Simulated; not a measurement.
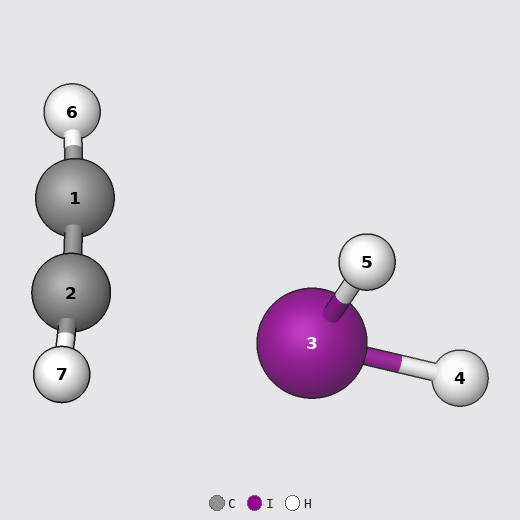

Numbered structure. Charge +1, singlet. The computed structure is the end point of a PBE0-D4/def2-TZVP optimisation. No frequency run is at hand to confirm it as a minimum.

Which atoms are bonded, and how long are the bonds?

| bond | length (Å) |
| --- | --- |
| C1–C2 | 1.203 |
| C1–H6 | 1.069 |
| C2–H7 | 1.069 |
| I3–H4 | 1.647 |
| I3–H5 | 1.621 |

The PBE0-D4/def2-TZVP run behind this (7 atoms in its input) needed 16 s of wall time on 2 threads of Arm Neoverse V2. The host was shared, so the time is rough. The program was a development build.
